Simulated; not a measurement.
# C2H2Cl4 (SMILES ClCC(Cl)(Cl)Cl): what the fields show

The calculation's input:

```
crystal:
  periodic: [false, false, false]
  atoms:
    - {symbol: Cl, position_ang: [-0.884098, -1.532863, 1.256277]}
    - {symbol: C, position_ang: [0.331269, -0.667039, 0.318991]}
    - {symbol: C, position_ang: [-0.197925, 0.606878, -0.323118]}
    - {symbol: Cl, position_ang: [-1.504093, 0.253212, -1.454599]}
    - {symbol: Cl, position_ang: [1.170058, 1.316355, -1.209514]}
    - {symbol: Cl, position_ang: [-0.755671, 1.750296, 0.898733]}
    - {symbol: H, position_ang: [1.151411, -0.400977, 0.983562]}
    - {symbol: H, position_ang: [0.689050, -1.325852, -0.470333]}
basis:
  gaussian: {orbitals: def2-TZVPP}
hamiltonian: {xc: pbe0, dispersion: d4}
output: {orbitals: {seedname: orbitals}}
```

Launched as:

```sh
dft run in.yaml --threads 4 --pin off --events-out ev --progress --plain --max-ram 10444MiB
```

Geometry: PBE0-D4/def2-TZVP.

These are results of RKS PBE0-D4/def2-TZVPP, not measurements.

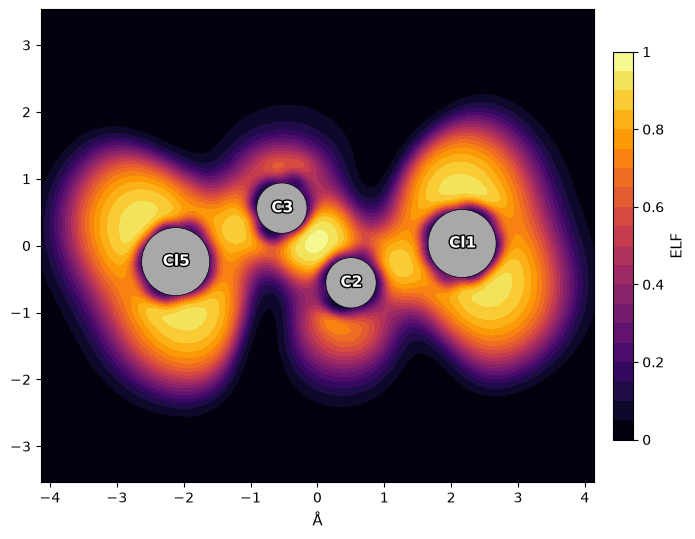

Figure 1. Electron localisation function on the plane of atoms Cl1, C2 and C3. Grey discs cover the atomic cores.

What does the map show?

The plane passes through Cl and C nuclei.
C–C (1.52 Å): the ELF peaks at about 0.95 between the atoms, as expected for localised, covalent bonding.
C–Cl (1.76 Å): the ELF peaks at about 0.90 between the atoms (a shared electron pair).
The ELF also peaks beside Cl5 and Cl1, away from the bonds: lone-pair regions.

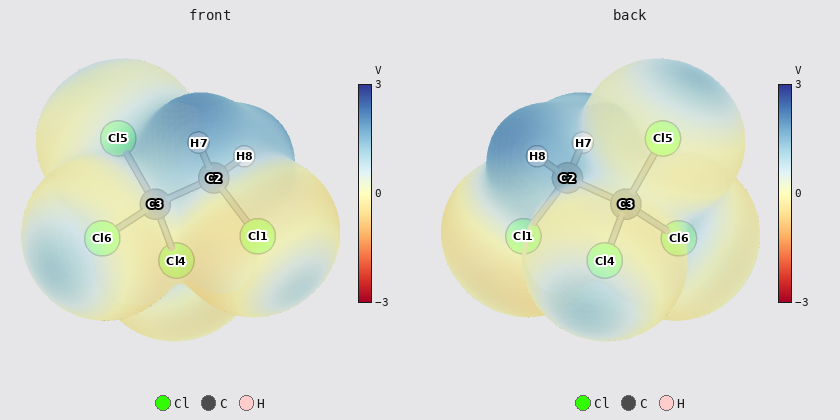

Figure 2. The electrostatic potential painted on the density surface at 0.004 e/bohr³, seen from the front and from behind; red is negative and blue positive.

Describe the electrostatic potential map.

The most negative region (about −0.5 V) lies over Cl1, the most positive (about +2.0 V) over H7 and H8. Cl1 shows a σ-hole: about +1.0 V at the tip opposite its bond, against about −0.3 V on its flanks. Cl4 shows a σ-hole: about +1.3 V at the tip opposite its bond, against about −0.1 V on its flanks. Cl5 shows a σ-hole: about +1.4 V at the tip opposite its bond, against about +0.1 V on its flanks. Cl6 shows a σ-hole: about +1.3 V at the tip opposite its bond, against about −0.1 V on its flanks.

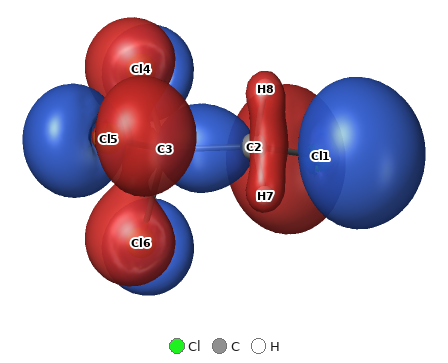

Figure 3. The HOMO−1 at ±0.08 Å⁻³ᐟ² (red and blue are the two phases), seen from one side.

What is the character of this orbital?

By Hirshfeld shares it lies mainly on Cl1 (about 60 %), Cl5 (about 15 %), Cl6 (about 5 %) and Cl4 (about 5 %). Its energy is −8.99 eV.

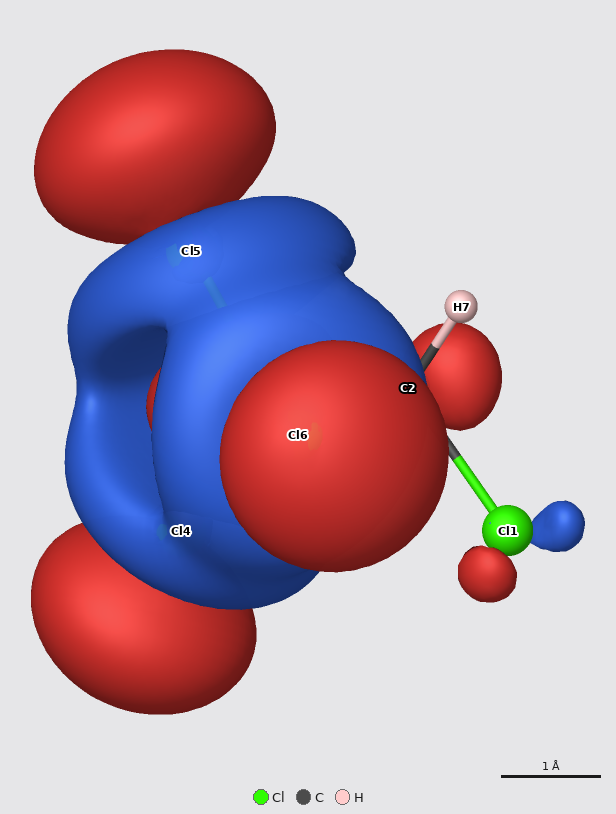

Figure 4. The LUMO at ±0.06 Å⁻³ᐟ² (blue and red are the two phases), seen at a tilt.

Where does this orbital lie, and at what energy?

Its weight (Hirshfeld) is mainly on Cl5 (about 25 %), C3 (about 25 %), Cl6 (about 20 %) and Cl4 (about 20 %). Its energy is −0.84 eV.

Timing: the PBE0-D4/def2-TZVPP single point behind this (8 atoms in its input) needed 5 s (wall time) on 4 threads of Arm Neoverse V1. The host was shared, and the program was a development build.
